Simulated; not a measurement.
# Monolayer GaAsH2 (chair type, a generated structure) with one Ga vacancy in a 2 × 2 cell: what a tunnelling microscope would see

Aim: relax monolayer GaAsH2 (chair type, a generated structure) with one Ga vacancy in a 2 × 2 cell, then simulate its STM images at several biases.

Computed with an electronic-structure code (DFT PBE+D3(BJ), scalar-relativistic, plane waves, PAW, unless a step's input says otherwise).

### 1 Starting point

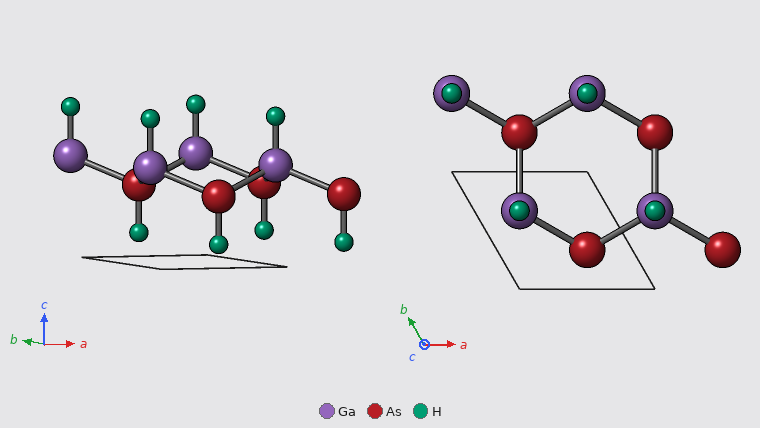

Start, viewed from the side (left, normal up) and from above (right); gallium purple, arsenic red, hydrogen teal; 2×2 surface cells, with atoms on the cell's edges repeated; the outline under the slab is one cell, and the vacuum is left out.

As a file:

```cif
data_structure
_symmetry_space_group_name_H-M 'P 1'
_symmetry_Int_Tables_number 1
_cell_length_a 3.9355
_cell_length_b 3.9355
_cell_length_c 20.8333
_cell_angle_alpha 90.000
_cell_angle_beta 90.000
_cell_angle_gamma 120.000
_cell_volume 279.44
loop_
_atom_site_label
_atom_site_type_symbol
_atom_site_fract_x
_atom_site_fract_y
_atom_site_fract_z
_atom_site_occupancy
Ga1 Ga 0.33333 0.66667 0.51856 1
As1 As 0.66667 0.33333 0.48000 1
H1 H 0.33333 0.66667 0.59200 1
H2 H 0.66667 0.33333 0.40800 1
```

Free-standing sheet.

### 2 Relaxing the sheet and its cell in the plane

Input file input.yaml:

```yaml
crystal:
  lattice:
    - [3.93553, 0.0, 0.0]
    - [-1.967765, 3.40826896, 0.0]
    - [0.0, 0.0, 20.8333333527]
  atoms:
    - { symbol: Ga, position: [0.33333333, 0.66666667, 0.5185599961] }
    - { symbol: As, position: [0.66666667, 0.33333333, 0.4799999995] }
    - { symbol: H, position: [0.33333333, 0.66666667, 0.5920000004] }
    - { symbol: H, position: [0.66666667, 0.33333333, 0.4079999996] }
basis:
  ecutwfc: 600.0
  fft_grid_basis: typed
kpoints:
  mp_grid: { grid: [12, 12, 1] }
hamiltonian:
  xc: pbe
  dispersion: d3bj
  pseudopotentials: { kind: paw }
scf:
  occupations: { method: gaussian, width: 0.05 }
output:
  forces: true
  eigenvalues: true
  stress: true
efield:
  axis: 3
  dipole_correction: true
  ramp_width: 0.04
relax:
  adjacent_minimum: "off"
  f_tol: 0.02
  max_steps: 60
  cell: { fix: [c, alpha, beta], stress_tol: 0.05 }
```

Launch:

```sh
$ dft run input.yaml --threads 4 --pin off --max-ram 8847MiB --backend cpu --events-out ev --progress --plain --runs-dir out
```

The log of the run:

```text
Warning: RAYON_NUM_THREADS=4 ignored (pool sized by the plan → 4); use --threads N
Engine: dft, aarch64-unknown-linux-gnu
Pseudopotentials: kind: paw
Pseudopotential: Ga, paw, valence charge 13, recommended cutoff 420 eV (normal), Ga.paw
Pseudopotential: As, paw, valence charge 15, recommended cutoff 420 eV (normal), As.paw
Pseudopotential: H, paw, valence charge 1, recommended cutoff 420 eV (normal), H.paw
Functional definition: PBE
  parameter kappa = 0.804
  parameter beta = 0.06672455060314922
  exchange = pbe_x(kappa = kappa, mu = beta*pi^2/3)
  correlation = pbe_c(beta = beta)
Crystal: 4 atoms, lattice volume = 279.445 Å³
Basis set: ecut = 600 eV, 9293 PW (Γ), exchange–correlation on 64×64×360 points (8 copies of the dense FFT grid, shifted against one another)
Bands: 19, of which v1, the nominal top of the filled ones, is band 15 counted from 1 (14 counted from 0)
Symmetry: 6 space group operations
Space group: P3m1 (ITA 156), of the structure as read, at distance tolerance 6.5e-5 Å
k-points: 19 of 144 (time reversal used)
Non-local potential: Ga, projectors of the file, l = 0: 2, l = 1: 2, l = 2: 3, l = 3: 1
Non-local potential: As, projectors of the file, l = 0: 2, l = 1: 2, l = 2: 3, l = 3: 1
Non-local potential: H, projectors of the file, l = 0: 2, l = 1: 1
PAW form: soft (Blöchl's): semilocal exchange-correlation on the pseudo side does not see the compensation charge
PAW one-centre angular grid: Ga, 590 points (default); XC on 64 Gauss nodes
PAW one-centre angular grid: As, 590 points (default); XC on 64 Gauss nodes
PAW one-centre angular grid: H, 110 points (default); XC on 64 Gauss nodes
Initial density: superposition of atomic densities (neutral atoms: chi_scale 0, normalization atom), corrected by the library's trained network
Initial wavefunctions: pseudopotential atomic-orbital guess
Functional: x = pbe(κ = 0.804, μ = 0.2195149727645171), c = pbe(β = 0.06672455060314922)
SCF iter   1: F=—  HF=-8671.277385 eV  |F-HF|=—  |Δ(HF+E_count)|=         —  Δρ=1.27e-3  dr2=7.73e-3  ethr=1.77e-3  p=-0.092 e·Å  D=-5.94e-2 V/Å  ΔV_dip=1.24 eV  dr2_dipole=4.27e-5  V_vac-E_F(+/−)=4.84/3.60 eV  ⟨swp⟩=6.6  Hψ=2014  notcnv=0
efield: sawtooth ramp at fractional position 0.9800 (placed from the atoms, in the widest stretch of the axis that holds none; the zero of the levels goes with the place), width 0.0400; the density the first Hamiltonian is built on has a dipole p = -0.092 e·Å; the dipole correction subtracts the counter field D = -5.94e-2 V/Å, which shifts the + side's vacuum level by +1.24 eV against the − side's; the planar-averaged density in the ramp window peaks in size at 7.1e-6 e/Å³
preconditioner: auto → Resta (q_TF=auto, 1.881 Å⁻¹)  ε∞=1.5  [insulator: Δε(μ)=2.097 eV  Ē_g=14.093 eV  σ=0.050 eV  W_gap=1.00  n_scr=30 (ndim 8)  ℏωp=9.9 eV  f_vac=0.742  D(μ)=0.00/eV (n_scr^D=0)  ε∞_Penn≈1.5  vacuum switching on, ρ_ref=1.4e-2 e/Å³]
SCF iter   2: F=—  HF=-8671.276947 eV  |F-HF|=—  |Δ(HF+E_count)|=   4.39e-4  Δρ=5.39e-4  dr2=1.35e-3  ethr=2.58e-5  p=-0.088 e·Å  D=-5.73e-2 V/Å  ΔV_dip=1.19 eV  dr2_dipole=2.25e-4  V_vac-E_F(+/−)=4.74/3.55 eV  ⟨swp⟩=2.0  Hψ=779  notcnv=0
SCF iter   3: F=—  HF=-8671.277649 eV  |F-HF|=—  |Δ(HF+E_count)|=   7.03e-4  Δρ=2.92e-4  dr2=5.69e-4  ethr=4.49e-6  p=-0.099 e·Å  D=-6.39e-2 V/Å  ΔV_dip=1.33 eV  dr2_dipole=3.33e-5  V_vac-E_F(+/−)=4.76/3.43 eV  ⟨swp⟩=2.0  Hψ=621  notcnv=0
SCF iter   4: F=—  HF=-8671.277946 eV  |F-HF|=—  |Δ(HF+E_count)|=   2.97e-4  Δρ=1.06e-4  dr2=4.49e-5  ethr=1.90e-6  p=-0.098 e·Å  D=-6.32e-2 V/Å  ΔV_dip=1.32 eV  dr2_dipole=7.22e-6  V_vac-E_F(+/−)=4.72/3.40 eV  ⟨swp⟩=2.0  Hψ=478  notcnv=0
SCF iter   5: F=—  HF=-8671.278004 eV  |F-HF|=—  |Δ(HF+E_count)|=   5.79e-5  Δρ=5.00e-5  dr2=1.57e-5  ethr=1.50e-7  p=-0.099 e·Å  D=-6.44e-2 V/Å  ΔV_dip=1.34 eV  dr2_dipole=1.04e-6  V_vac-E_F(+/−)=4.72/3.38 eV  ⟨swp⟩=2.0  Hψ=577  notcnv=0
SCF iter   6: F=—  HF=-8671.278011 eV  |F-HF|=—  |Δ(HF+E_count)|=   7.10e-6  Δρ=1.68e-5  dr2=1.13e-6  ethr=5.22e-8  p=-0.099 e·Å  D=-6.43e-2 V/Å  ΔV_dip=1.34 eV  dr2_dipole=3.82e-8  V_vac-E_F(+/−)=4.72/3.38 eV  ⟨swp⟩=2.0  Hψ=538  notcnv=0
iter 7 did not close the SCF: its close was put off until two iterations running show no level that it waits for move by more than its bar (scf_convergence_deferred on its scf_iter line)
SCF iter   7: F=-8671.278012 eV  HF=-8671.278012 eV  |F-HF|=2.37e-7  |Δ(HF+E_count)|=   8.96e-7  Δρ=3.81e-6  dr2=4.25e-8  ethr=3.33e-10  p=-0.099 e·Å  D=-6.43e-2 V/Å  ΔV_dip=1.34 eV  dr2_dipole=1.16e-9  V_vac-E_F(+/−)=4.72/3.38 eV  ⟨swp⟩=6.6  Hψ=1985  notcnv=0
SCF iter   8: F=-8671.278012 eV  HF=-8671.278012 eV  |F-HF|=1.09e-8  |Δ(HF+E_count)|=   2.48e-7  Δρ=7.29e-7  dr2=1.65e-9  ethr=1.42e-10  p=-0.099 e·Å  D=-6.43e-2 V/Å  ΔV_dip=1.34 eV  dr2_dipole=2.90e-11  V_vac-E_F(+/−)=4.72/3.38 eV  ⟨swp⟩=4.8  Hψ=1541  notcnv=0
SCF 1 converged in 8 iterations: F = -8671.278012 eV  dr2 = 1.65e-9
relax step   1: F+E_penalty+E_count = -8671.27801234 eV  Δ(F+E_penalty+E_count) = +0.000e0 eV  max|allowed force component| = 4.112e-1 eV/Å  Δτ_max = 0.0000 Å  P = +0.846 GPa  Ω = 279.445 Å³  fix = [c, alpha, beta]  reactions: c +0.755 GPa  (8 SCF iters, dr2 threshold 1.00e-7 eV, accepted)
[... 14 lines left out ...]
relax step   2: F+E_penalty+E_count = -8671.31820989 eV  Δ(F+E_penalty+E_count) = -4.020e-2 eV  max|allowed force component| = 1.149e-1 eV/Å  Δτ_max = 0.0224 Å  P = +0.300 GPa  Ω = 287.539 Å³  energy of the carried Pulay correction = -3.347e-5 eV  fix = [c, alpha, beta]  reactions: c +0.181 GPa  (6 SCF iters, dr2 threshold 4.00e-7 eV, accepted)
[... 12 lines left out ...]
relax step   3: F+E_penalty+E_count = -8671.32616667 eV  Δ(F+E_penalty+E_count) = -7.957e-3 eV  max|allowed force component| = 9.542e-2 eV/Å  Δτ_max = 0.0178 Å  P = +0.032 GPa  Ω = 295.462 Å³  energy of the carried Pulay correction = -6.533e-5 eV  fix = [c, alpha, beta]  reactions: c +0.036 GPa  (6 SCF iters, dr2 threshold 4.00e-7 eV, accepted)
[... 10 lines left out ...]
relax step   4: F+E_penalty+E_count = -8671.32683844 eV  Δ(F+E_penalty+E_count) = -6.718e-4 eV  max|allowed force component| = 2.849e-2 eV/Å  Δτ_max = 0.0107 Å  P = -0.018 GPa  Ω = 295.251 Å³  energy of the carried Pulay correction = -6.449e-5 eV  fix = [c, alpha, beta]  reactions: c -0.019 GPa  (5 SCF iters, dr2 threshold 4.00e-7 eV, accepted)
[... 10 lines left out ...]
relax step   5: F+E_penalty+E_count = -8671.32691863 eV  Δ(F+E_penalty+E_count) = -8.019e-5 eV  max|allowed force component| = 3.809e-4 eV/Å  Δτ_max = 0.0025 Å  P = -0.001 GPa  Ω = 295.165 Å³  energy of the carried Pulay correction = -6.415e-5 eV  fix = [c, alpha, beta]  reactions: c -0.001 GPa  (5 SCF iters, dr2 threshold 5.07e-8 eV, accepted)
[... 12 lines left out ...]
relax step   6: F+E_penalty+E_count = -8671.32697917 eV  Δ(F+E_penalty+E_count) = -6.054e-5 eV  max|allowed force component| = 3.786e-4 eV/Å  Δτ_max = 0.0000 Å  P = -0.001 GPa  Ω = 295.165 Å³  fix = [c, alpha, beta]  reactions: c -0.001 GPa  stress off target by 2.98e-4 GPa on what of the cell is left free  SCF on the basis re-selected at this cell (its energy is not comparable with the rows above)  (5 SCF iters)
basis re-selected at this cell: Δ(F+E_penalty+E_count) = -6.054e-5 eV, ΔP = +0.000 GPa vs the last step (what re-selecting the basis moved, of the pressure what is left beyond the Pulay correction that the steps carried, after the strain that the cell walked since its last selection, with what the two solves' SCF thresholds leave and, on support functions, any second-order correction that the steps lacked; it is no measure of the basis error at this ecutwfc). The dense FFT grid was sized anew with the basis: this SCF ran on 36×36×180 points, the steps before it on 32×32×180, so part of this shift can come from that change (see relax.cell in the input reference). This SCF's stress stands 2.98e-4 GPa from its target on what of the cell is left free (relax.cell.stress_tol is 5.00e-2 GPa) and its largest allowed force component is 3.79e-4 eV/Å (relax.f_tol is 2.00e-2 eV/Å): within both
SCF converged after 5 iterations
Free energy (F): -8671.326979 eV
Harris-Foulkes:  -8671.326979 eV  (|F-HF|=4.12e-9)
Internal energy: -8671.326979 eV  (E = F + TS)
E sigma→0 (E₀):  -8671.326979 eV
Fermi energy:    -2.293434 eV
Dipole field:    D = -0.060448 V/Å  (p = -0.098602 e·Å, saw-weighted, corrected)
Work function:   Φ+ = 5.0218 eV   Φ− = 3.7625 eV
Levels:          The Fermi level and band energies are counted from a zero that moves with the ramp; work functions are not
--- Per-component energies (eV) ---
  E_band       = -627.849243
  E_kinetic    = 244.320654
  E_local      = -19225.660000  (includes V_loc(G=0)·N_el)
  E_nonlocal   = -242.329321
  E_hartree    = 9468.112196
  E_xc         = -165.117053
  E_vxc        = -158.851130  (∫ρ·V_xc dr)
  E_paw        = -3825.650992  (= ΣΔE_a)
  E_vpaw       = -181.482587  (= ΣTr[D̂ρ^β])
  E_aug_tail   = -0.000114  (compensation charges beyond the density's cutoff)
  E_efield     = 0.002980  (sawtooth field / dipole correction)
  E_vefield    = -0.071805  (∫n·V_field dr)
  E_ewald      = 5075.354111
  E_disp       = -0.359441  (pairwise vdW)
  E_smearing   = -0.000000  (= −TS)
  E_closure    = 0.000000  (closes the sum)
  Σ components = -8671.326979   (vs F -8671.326979, Δ=0.00e0)
--- Forces (eV/Å), atoms counted from 1 ---
  atom   1  Ga     0.00000000    -0.00000000     0.00037708
  atom   2  As     0.00000000     0.00000000    -0.00037862
  atom   3  H      0.00000000    -0.00000000    -0.00020775
  atom   4  H      0.00000000    -0.00000000     0.00020905
  max |Σ_I F_I| component: 2.42e-7 eV/Å
--- Stress (GPa, compression-positive) ---
       -0.000298       0.000000      -0.000000
        0.000000      -0.000298       0.000000
       -0.000000       0.000000      -0.001172
  P = ⅓ Tr σ = -0.0006 GPa (-0.006 kbar)
--- Band table (eV; the first three rows and the last of 19) ---
  k-point 0: bands = ["-37.9571", "-37.9154", "-37.9154", "-37.8737", "-37.8737", "-17.1126", "-17.1052", "-17.1052", "-16.9724", "-16.9724", "-14.7326", "-8.9223", "-5.3337", "-3.1785", "-3.1785", "-1.4093", "0.5469", "1.7480", "1.8817"]
  k-point 1: bands = ["-37.9571", "-37.9154", "-37.9154", "-37.8737", "-37.8736", "-17.1237", "-17.1030", "-17.0960", "-16.9743", "-16.9727", "-14.6746", "-8.9046", "-5.3717", "-3.7992", "-3.3004", "-0.7954", "0.5800", "1.6868", "1.8344"]
  k-point 2: bands = ["-37.9570", "-37.9155", "-37.9154", "-37.8737", "-37.8734", "-17.1395", "-17.0970", "-17.0853", "-16.9790", "-16.9735", "-14.5077", "-8.8674", "-5.6006", "-4.6230", "-3.5948", "-0.1651", "0.7073", "1.7737", "2.0407"]
  k-point 18: bands = ["-37.9564", "-37.9157", "-37.9156", "-37.8731", "-37.8730", "-17.1813", "-17.0741", "-17.0625", "-16.9887", "-16.9850", "-13.4289", "-9.2533", "-6.9574", "-6.0829", "-4.9920", "1.2672", "1.5720", "2.1223", "3.5358"]
--- Relaxed structure (5 steps of the walk, 5 accepted, 1 SCFs on fresh bases) ---
  F+E_penalty+E_count = -8671.32697917 eV   max|allowed force component| = 3.786e-4 eV/Å   (the final SCF, on the basis selected at the relaxed cell)
  cell:  # Å, volume = 295.1652 Å³
    - [4.0447148354816695, 6.183160090943314e-34, 1.9131556656242413e-81]
    - [-2.0223574177408348, 3.5028257985909224, 1.3258171923685165e-81]
    - [1.0127583761804697e-80, 1.3951333353861126e-80, 20.8333333527]
  atoms:
    - { symbol: Ga, position: [0.3333333333333333, 0.6666666666666665, 0.5182054123750433] }
    - { symbol: As, position: [0.6666666666666666, 0.33333333333333326, 0.4800874055357547] }
    - { symbol: H, position: [0.3333333333333333, 0.6666666666666665, 0.5930783998384632] }
    - { symbol: H, position: [0.6666666666666666, 0.33333333333333326, 0.407188777850739] }
```

Run time: 25 s. Hardware: 4 threads of Arm Neoverse V2, shared host; peak memory 0.82 GiB.

Step by step:

```
step  E - E(step 1) (eV/cell)  largest force component (eV/Å)
   1                   0.0000                          0.4112
   2                  -0.0402                          0.1149
   3                  -0.0482                          0.0954
   4                  -0.0488                          0.0285
   5                  -0.0489                          0.0004
   6                  -0.0490                          0.0004
```

Step 1 is the start. Step 6 repeats the geometry before it on a plane-wave basis chosen anew for that cell, so its energy need not be comparable with the rows above.

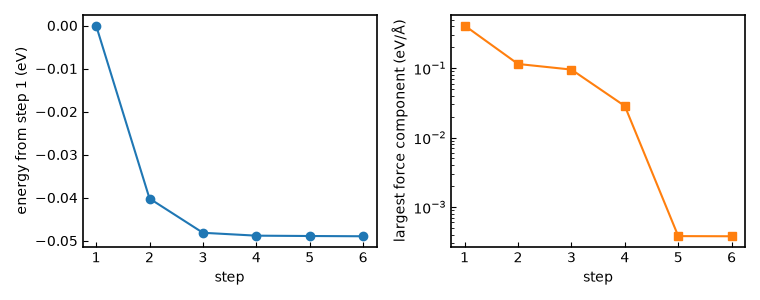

Energy and largest force along the relaxation.

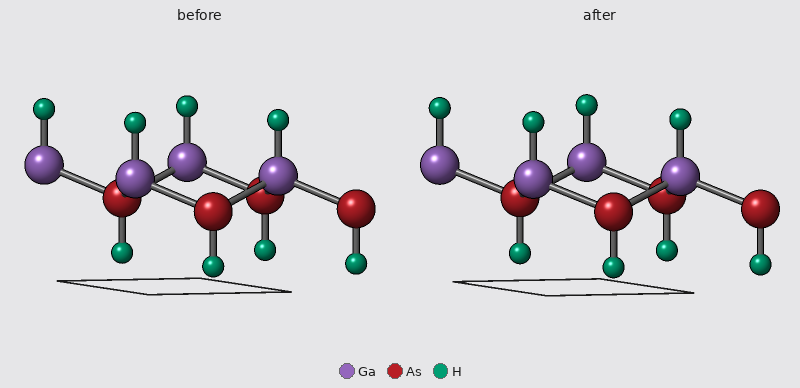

The structure before (left) and after (right) the relaxation, drawn at the same scale. The change is too small to see at this scale.

|  | before | after | change |
| --- | --- | --- | --- |
| a (Å) | 3.936 | 4.045 | +2.8 % |
| b (Å) | 3.936 | 4.045 | +2.8 % |
| γ (°) | 120.00 | 120.00 | +0.0 % |
| thickness between outer atoms (Å) | 3.833 | 3.873 | +1.0 % |

The cell repeats along c, and a dipole correction in the vacuum removes the field between the copies.

From the log: gap on the mesh 1.77 eV; dipole along +c -0.099 e·Å per cell.

### 3 The cell for the images

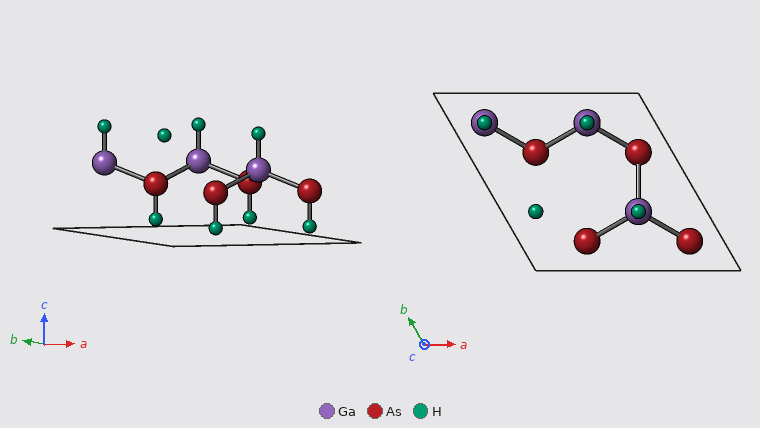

Ga vacancy before relaxation, seen from the side (left, normal up) and from above (right); gallium purple, arsenic red, hydrogen teal. 1×1 surface cells are drawn, with atoms on the cell's edges repeated; the outline under the slab is one cell, and the vacuum is left out.

(Continued in part 2 of 3.)
